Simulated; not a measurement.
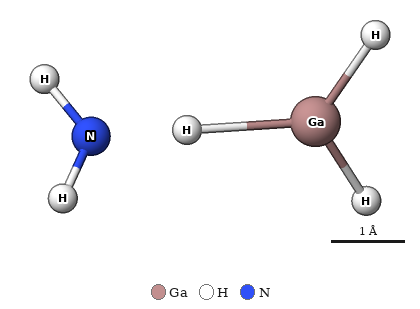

*The input geometry (ball-and-stick view, seen at a tilt). Sticks mark near contacts.*

Bond lengths as drawn: Ga–H 1.57 to 1.82 Å and H–N 1.06 Å.

**Run report: GaNH₅, geometry relaxation**

GaNH₅, multiplicity 2, computed with UKS PBE0/def2-SVP.

The input holds or restrains some coordinates. It belongs to a series of runs on one base structure; here: pulled along the bonds that form and break, towards end A.

The program's output:
```
The last accepted step is kept in [file] (removed where the run ends without a failure and the disk answers)
Engine: dft, aarch64-unknown-linux-gnu
Functional definition: PBE0
  parameter a = 0.25
  parameter kappa = 0.804
  parameter beta = 0.06672455060314922
  exchange = (1 - a)*pbe_x(kappa = kappa, mu = beta*pi^2/3) + a*exact_x
  correlation = pbe_c(beta = beta)
780 factors; integrals over basis functions are off by at most 4.0e-4 eV
mean field evaluation 1: about -53923.3519 eV, gradient 3.7e1 eV
mean field evaluation 2: about -53865.7608 eV, gradient 8.4e1 eV
mean field evaluation 4: about -53928.9794 eV, gradient 5.3e0 eV
mean field evaluation 8: about -53929.1227 eV, gradient 4.9e-1 eV
mean field evaluation 16: about -53929.1256 eV, gradient 2.0e-4 eV
mean field -53929.12558892 eV, -1981.8588109184 hartree, gradient 2.0e-5 eV, S^2 0.755660; 1 other end points of the search recorded, 0 dependent functions left out
the calculation of the forces begins
reference -53929.12562003 eV, -1981.8588120617 hartree; 22, 21 occupied and 49, 50 virtual orbitals, 780 factors
relax step   1: F+E_penalty+E_count = -53929.12558892 eV  Δ(F+E_penalty+E_count) = +0.000e0 eV  max|allowed force component| = 3.677e0 eV/Å  E_restraint = 13.08750000 eV  max|allowed force component, restraints' pulls added| = 3.082e1 eV/Å  Δτ_max = 0.0000 Å  (47 SCF iters, accepted)
  distance H 1 - N 4 = 1.3600 Å
  distance Ga 0 - H 1 = 1.8200 Å
these checks for a lower state are left out or cut short: starts, cluster_reference, orbital_swaps, neighbouring_geometries, increment
780 factors; integrals over basis functions are off by at most 5.8e-4 eV
mean field evaluation 32: about -53928.5062 eV, gradient 5.7e-5 eV
mean field -53928.58135499 eV, -1981.8388106906 hartree, gradient 4.9e-7 eV, S^2 0.753932; 1 other end points of the search recorded, 0 dependent functions left out
[... from here on the field's lines of each further geometry are left out, up to the last ...]
WARN: the results are in doubt because the forces break the atoms' symmetry
relax step   2: F+E_penalty+E_count = -53928.58135499 eV  Δ(F+E_penalty+E_count) = +5.442e-1 eV  max|allowed force component| = 1.638e0 eV/Å  E_restraint = 4.93636526 eV  max|allowed force component, restraints' pulls added| = 1.895e1 eV/Å  Δτ_max = 0.1948 Å  (149 SCF iters, accepted)
relax step   3: F+E_penalty+E_count = -53928.58692405 eV  Δ(F+E_penalty+E_count) = -5.569e-3 eV  max|allowed force component| = 2.296e0 eV/Å  E_restraint = 2.36621314 eV  max|allowed force component, restraints' pulls added| = 1.101e1 eV/Å  Δτ_max = 0.0974 Å  (60 SCF iters, accepted)
relax step   4: F+E_penalty+E_count = -53928.59846145 eV  Δ(F+E_penalty+E_count) = -1.154e-2 eV  max|allowed force component| = 3.169e0 eV/Å  E_restraint = 0.24921723 eV  max|allowed force component, restraints' pulls added| = 2.285e0 eV/Å  Δτ_max = 0.1452 Å  (40 SCF iters, accepted)
relax step   5: F+E_penalty+E_count = -53928.86017358 eV  Δ(F+E_penalty+E_count) = -2.617e-1 eV  max|allowed force component| = 2.549e0 eV/Å  E_restraint = 0.06703775 eV  max|allowed force component, restraints' pulls added| = 1.483e0 eV/Å  Δτ_max = 0.2000 Å  (43 SCF iters, accepted)
relax step   6: F+E_penalty+E_count = -53929.16558872 eV  Δ(F+E_penalty+E_count) = -3.054e-1 eV  max|allowed force component| = 1.828e0 eV/Å  E_restraint = 0.02185776 eV  max|allowed force component, restraints' pulls added| = 1.828e0 eV/Å  Δτ_max = 0.1952 Å  (40 SCF iters, accepted)
relax step   7: F+E_penalty+E_count = -53929.53100643 eV  Δ(F+E_penalty+E_count) = -3.654e-1 eV  max|allowed force component| = 1.500e0 eV/Å  E_restraint = 0.00103260 eV  max|allowed force component, restraints' pulls added| = 1.500e0 eV/Å  Δτ_max = 0.2000 Å  (37 SCF iters, accepted)
relax step   8: F+E_penalty+E_count = -53929.59133216 eV  Δ(F+E_penalty+E_count) = -6.033e-2 eV  max|allowed force component| = 8.113e-1 eV/Å  E_restraint = 0.00062396 eV  max|allowed force component, restraints' pulls added| = 8.113e-1 eV/Å  Δτ_max = 0.2000 Å  (33 SCF iters, accepted)
relax step   9: F+E_penalty+E_count = -53929.58413403 eV  Δ(F+E_penalty+E_count) = +7.198e-3 eV  max|allowed force component| = 9.321e-1 eV/Å  E_restraint = 0.00195000 eV  max|allowed force component, restraints' pulls added| = 9.321e-1 eV/Å  Δτ_max = 0.1705 Å  (32 SCF iters, rejected (line search))
relax step  10: F+E_penalty+E_count = -53929.61082626 eV  Δ(F+E_penalty+E_count) = -1.949e-2 eV  max|allowed force component| = 2.932e-1 eV/Å  E_restraint = 0.00026639 eV  max|allowed force component, restraints' pulls added| = 2.932e-1 eV/Å  Δτ_max = 0.0853 Å  (33 SCF iters, accepted)
relax step  11: F+E_penalty+E_count = -53929.61938990 eV  Δ(F+E_penalty+E_count) = -8.564e-3 eV  max|allowed force component| = 6.337e-2 eV/Å  E_restraint = 0.00011561 eV  max|allowed force component, restraints' pulls added| = 4.919e-2 eV/Å  Δτ_max = 0.1000 Å  (31 SCF iters, accepted)
relax step  12: F+E_penalty+E_count = -53929.61732491 eV  Δ(F+E_penalty+E_count) = +2.065e-3 eV  max|allowed force component| = 4.804e-1 eV/Å  E_restraint = 0.00021863 eV  max|allowed force component, restraints' pulls added| = 4.804e-1 eV/Å  Δτ_max = 0.1463 Å  (32 SCF iters, rejected (line search))
the calculation of the forces begins
reference -53929.62112805 eV, -1981.8770216456 hartree; 22, 21 occupied and 49, 50 virtual orbitals, 780 factors
relax step  13: F+E_penalty+E_count = -53929.62109848 eV  Δ(F+E_penalty+E_count) = -1.709e-3 eV  max|allowed force component| = 1.428e-1 eV/Å  E_restraint = 0.00009982 eV  max|allowed force component, restraints' pulls added| = 1.428e-1 eV/Å  Δτ_max = 0.0707 Å  (32 SCF iters, accepted)
  distance H 1 - N 4 = 2.2611 Å
  distance Ga 0 - H 1 = 1.5723 Å
780 factors; integrals over basis functions are off by at most 7.7e-4 eV
mean field evaluation 160: about -53929.6211 eV, gradient 1.3e-3 eV
```

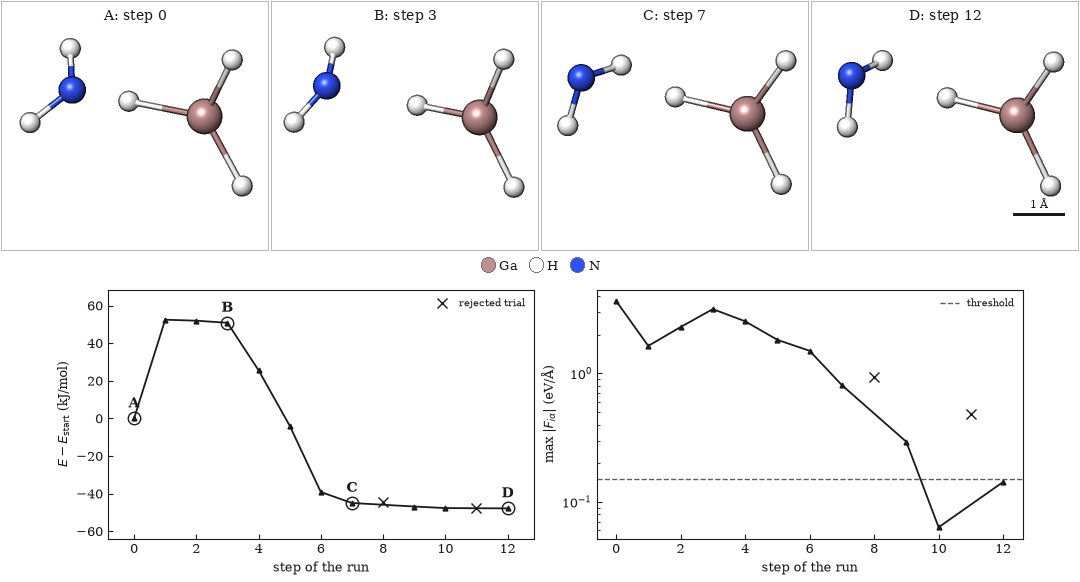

*Frames of the restrained relaxation (ball-and-stick view, seen at a tilt) above the curves, on which the letters mark them (the first geometry is step 0 here and step 1 in the log).*

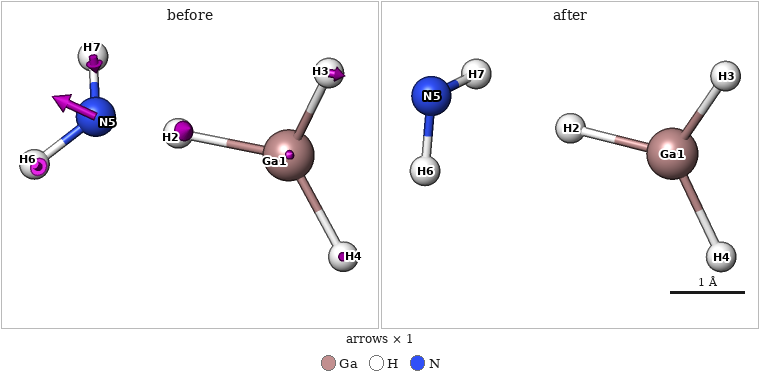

*Before (left) and after (right) the restrained relaxation, at one scale (ball-and-stick view, seen at a tilt). The pink arrows give the displacements, at true length.*

Over 12 geometry steps the energy falls by 47.8 kJ/mol. The largest force component goes from 3.7 to 0.14 eV/Å. The line search rejected the trial steps at points 8, 11 (counted from 0) and went back. The largest move after the best rigid fit is that of N5, 0.67 Å. Largest moves by element: N 0.67 Å, H 0.44 Å, Ga 0.10 Å. Among the contacts that change: Ga1–H2 1.820 → 1.572 Å, N5–H6 1.060 → 1.038 Å. Among the angles that change: H6–N5–H7 120.0° → 101.4°. (Atoms are counted from 1 in the order of the input.)

```
mean field -53929.62109848 eV, -1981.8770205591 hartree, gradient 9.7e-6 eV, S^2 0.753473; 1 other end points of the search recorded, 0 dependent functions left out
the calculation of the forces begins
reference -53929.62112805 eV, -1981.8770216456 hartree; 22, 21 occupied and 49, 50 virtual orbitals, 780 factors
Total energy: -53929.62112805 eV, -1981.8770216456 hartree
Atom 0 at     0.038138    -0.009291    -0.081748 Å, force    -0.004420     0.002646    -0.057462 eV/Å
Atom 1 at     0.204627    -0.185636     1.471783 Å, force     0.005735     0.005698     0.027753 eV/Å
Atom 2 at     1.306683     0.085374    -1.002901 Å, force    -0.000182    -0.002610    -0.003329 eV/Å
Atom 3 at    -1.400003     0.080237    -0.711784 Å, force    -0.002365    -0.001003    -0.002124 eV/Å
Atom 4 at     0.303652    -0.248809     3.729801 Å, force    -0.129390     0.057295     0.030189 eV/Å
Atom 5 at    -0.700977    -0.507873     3.736464 Å, force     0.142757     0.055180    -0.004178 eV/Å
Atom 6 at     0.247880     0.785999     3.708384 Å, force    -0.012134    -0.117206     0.009151 eV/Å
Dipole moment:    -0.297210     0.219337    -0.020414 e Å
```

Trajectory as extended XYZ (Å, eV, eV/Å), 13 frames, from step=1 to step=13:
```
7
Properties=species:S:1:pos:R:3:forces:R:3 step=1 energy=-53929.12559
Ga    0.0000    0.0000    0.0000    0.0000   0.0000  -0.2316
H     0.0000    0.0000    1.8200    0.0000   0.0000   3.6767
H     1.3596    0.0000   -0.7850    0.2118   0.0100  -0.0246
H    -1.3596    0.0000   -0.7850   -0.2118  -0.0100  -0.0246
N     0.0000    0.0000    3.1800    0.0000   0.0000  -1.1233
H    -0.4960   -0.7725    3.7100    0.9128   1.4489  -1.1363
H     0.4960    0.7725    3.7100   -0.9128  -1.4489  -1.1363
7
Properties=species:S:1:pos:R:3:forces:R:3 step=2 energy=-53928.58136
Ga    0.0000    0.0000    0.0045   -0.1699   0.1141   0.0084
H     0.0000    0.0000    1.6252   -0.1123   0.1127  -0.2839
H     1.3630    0.0002   -0.7845    0.0570  -0.0195  -0.1494
H    -1.3630   -0.0002   -0.7845   -0.0425  -0.0265  -0.2334
N     0.0000    0.0000    3.3138    1.6378  -1.0645  -1.1693
H    -0.4969   -0.7733    3.7378   -0.5548   0.6540   0.9167
H     0.4969    0.7733    3.7378   -0.8152   0.2298   0.9109
7
Properties=species:S:1:pos:R:3:forces:R:3 step=3 energy=-53928.58692
Ga   -0.0015    0.0012   -0.0137   -0.0464   0.0418  -0.4908
H    -0.0011    0.0011    1.5278   -0.0450   0.0536   0.0154
H     1.3643    0.0001   -0.7867    0.0754  -0.0062  -0.2694
H    -1.3645   -0.0005   -0.7877   -0.0961  -0.0115  -0.3232
N     0.0168   -0.0109    3.3915    0.9779  -0.6322  -2.2961
H    -0.5065   -0.7726    3.7595   -0.6389  -0.0359   1.6846
H     0.4924    0.7817    3.7594   -0.2270   0.5904   1.6796
7
Properties=species:S:1:pos:R:3:forces:R:3 step=4 energy=-53928.59846
Ga    0.0007   -0.0015   -0.1231   -0.0474   0.0387  -0.3787
H    -0.0120    0.0090    1.3832   -0.0034   0.0245   0.8053
H     1.3803    0.0000   -0.8241    0.2549  -0.0120  -0.4671
H    -1.3791   -0.0007   -0.8252   -0.2514  -0.0166  -0.5111
N     0.0360   -0.0234    3.5303    0.9120  -0.5835  -3.1687
H    -0.5144   -0.7717    3.8546   -0.8734  -0.4053   1.8629
H     0.4885    0.7882    3.8543    0.0087   0.9543   1.8573
7
Properties=species:S:1:pos:R:3:forces:R:3 step=5 energy=-53928.86017
Ga    0.0116    0.0082   -0.1467    0.0487  -0.1396  -0.1148
H     0.0822   -0.1673    1.3874   -0.0450   0.0324   0.2336
H     1.3612    0.0714   -0.9386    0.0508   0.0711  -0.2457
H    -1.3773    0.0479   -0.8642   -0.0967   0.0653  -0.2235
N     0.0486   -0.0623    3.5824    1.1989  -1.4679  -2.5495
H    -0.5762   -0.7156    4.0115   -0.6537   0.5801   1.4170
H     0.4499    0.8177    3.8182   -0.5031   0.8586   1.4830
7
Properties=species:S:1:pos:R:3:forces:R:3 step=6 energy=-53929.16559
Ga    0.0201    0.0140   -0.1644    0.2443  -0.3680   0.1722
H     0.1742   -0.3394    1.3935   -0.1455   0.2223  -0.4336
H     1.3410    0.1401   -1.0418   -0.1826   0.0872   0.0749
H    -1.3791    0.0975   -0.8925    0.0470   0.0855   0.0728
N     0.1289   -0.1356    3.6593    0.7952  -1.2925  -0.5759
H    -0.6674   -0.6433    4.1263    0.5547   1.8276  -0.0349
H     0.3822    0.8667    3.7697   -1.3131  -0.5621   0.7246
7
Properties=species:S:1:pos:R:3:forces:R:3 step=7 energy=-53929.53101
Ga    0.0602   -0.0252   -0.1120   -0.0510   0.0405  -0.2226
H     0.2426   -0.3338    1.4176   -0.0270   0.0080  -0.0043
H     1.3012    0.1417   -1.0701    0.0062  -0.0197   0.0715
H    -1.3695    0.1472   -0.7650    0.0442  -0.0236   0.1016
N     0.2461   -0.2303    3.6834   -0.4964   0.7614   0.3140
H    -0.7036   -0.5408    4.0449    0.8863   0.7334  -0.4334
H     0.2231    0.8413    3.6512   -0.3624  -1.5001   0.1732
7
Properties=species:S:1:pos:R:3:forces:R:3 step=8 energy=-53929.59133
Ga    0.0602    0.0071   -0.0775   -0.0283  -0.0735  -0.1017
H     0.2562   -0.2648    1.4588   -0.0236   0.0113  -0.0169
H     1.3099    0.1393   -1.0202    0.0107   0.0207   0.0027
H    -1.3851    0.1199   -0.6934    0.0205   0.0190   0.0347
N     0.2702   -0.2698    3.7248   -0.2905   0.7168  -0.0482
H    -0.7170   -0.4846    3.9848    0.3074   0.1171  -0.1520
H     0.2055    0.7530    3.4726    0.0038  -0.8113   0.2814
7
Properties=species:S:1:pos:R:3:forces:R:3 step=9 energy=-53929.58413 accepted=F
Ga    0.0502   -0.0680   -0.1014   -0.0161   0.4200   0.1603
H     0.2150   -0.2113    1.4648    0.0179  -0.1379  -0.0949
H     1.3189    0.1420   -1.0062   -0.0388  -0.1476  -0.0278
H    -1.4026    0.1050   -0.6820    0.0255  -0.1389  -0.0732
N     0.2950   -0.2681    3.7239   -0.5341   0.8872   0.0054
H    -0.7247   -0.4863    3.8166    0.4561   0.0493  -0.0655
H     0.2481    0.7866    3.6343    0.0894  -0.9321   0.0956
7
Properties=species:S:1:pos:R:3:forces:R:3 step=10 energy=-53929.61083
Ga    0.0520   -0.0029   -0.0779   -0.0125  -0.0206  -0.0782
H     0.2313   -0.2452    1.4655   -0.0085  -0.0013   0.0030
H     1.3109    0.1276   -1.0090    0.0020   0.0027   0.0057
H    -1.3893    0.1085   -0.6994    0.0037   0.0046   0.0128
N     0.2836   -0.2584    3.7282   -0.1276   0.2568   0.0201
H    -0.7127   -0.4937    3.9002    0.1418   0.0510  -0.0693
H     0.2242    0.7641    3.5424    0.0011  -0.2932   0.1059
7
Properties=species:S:1:pos:R:3:forces:R:3 step=11 energy=-53929.61939
Ga    0.0430   -0.0083   -0.0798   -0.0073   0.0020  -0.0634
H     0.2109   -0.2125    1.4702    0.0023  -0.0007   0.0242
H     1.3095    0.1037   -1.0022    0.0009  -0.0034   0.0000
H    -1.3954    0.0932   -0.7076   -0.0030  -0.0011   0.0000
N     0.2968   -0.2506    3.7297   -0.0375   0.0360   0.0338
H    -0.7043   -0.5041    3.8010    0.0460   0.0163  -0.0228
H     0.2394    0.7786    3.6386   -0.0014  -0.0492   0.0281
7
Properties=species:S:1:pos:R:3:forces:R:3 step=12 energy=-53929.61732 accepted=F
Ga    0.0316   -0.0118   -0.0764    0.0059   0.0078  -0.0392
H     0.1933   -0.1671    1.4810    0.0112   0.0102   0.0043
H     1.3042    0.0721   -0.9927   -0.0021  -0.0044  -0.0041
H    -1.4049    0.0703   -0.7099   -0.0061  -0.0031  -0.0051
N     0.3135   -0.2438    3.7382   -0.4354  -0.1062  -0.0172
H    -0.6951   -0.5100    3.6552    0.4804   0.1848   0.0664
H     0.2574    0.7903    3.7546   -0.0539  -0.0890  -0.0052
7
Properties=species:S:1:pos:R:3:forces:R:3 step=13 energy=-53929.62110
Ga    0.0381   -0.0093   -0.0817   -0.0044   0.0026  -0.0575
H     0.2046   -0.1856    1.4718    0.0057   0.0057   0.0278
H     1.3067    0.0854   -1.0029   -0.0002  -0.0026  -0.0033
H    -1.4000    0.0802   -0.7118   -0.0024  -0.0010  -0.0021
N     0.3037   -0.2488    3.7298   -0.1294   0.0573   0.0302
H    -0.7010   -0.5079    3.7365    0.1428   0.0552  -0.0042
H     0.2479    0.7860    3.7084   -0.0121  -0.1172   0.0092
```

The run was set up as follows.

Input:
```yaml
crystal:
  periodic: [false, false, false]
  atoms:
    - { symbol: Ga, position_ang: [0.0, 0.0, 0.0] }
    - { symbol: H, position_ang: [0.0, 0.0, 1.82] }
    - { symbol: H, position_ang: [1.3596, 0.0, -0.785] }
    - { symbol: H, position_ang: [-1.3596, 0.0, -0.785] }
    - { symbol: "N", position_ang: [0.0, 0.0, 3.18] }
    - { symbol: H, position_ang: [-0.496, -0.7725, 3.71] }
    - { symbol: H, position_ang: [0.496, 0.7725, 3.71] }
magnetization:
  spin_polarized: true
  initial_magnetization: 1
basis:
  gaussian: { orbitals: def2-SVP }
hamiltonian:
  xc: pbe0
relax:
  f_tol: 0.15
  max_steps: 25
  restrain:
    - { distance: [1, 4], at: 2.26, k: 30.0 }
    - { distance: [0, 1], at: 1.57, k: 30.0 }
```

Run as:
```bash
dft run input.yaml --threads 2 --pin off --max-ram 3072MiB --backend cpu --events-out ev --progress --plain --runs-dir out
```

Summary:

| quantity | value |
| --- | --- |
| outcome | converged under the restraints of the input |
| total energy | −53929.6211 eV |
| mean-field energy | −53929.6211 eV |
| ⟨S²⟩ | 0.753 |
| largest force (length of the vector) at the end, held atoms and coordinates included | 0.153 eV/Å |
| hardware | 2 threads of Arm Neoverse V2, 24 GiB of memory available, shared host |
| wall time | 25 s (CPU time 48 s) |
| peak memory | 0.17 GiB |
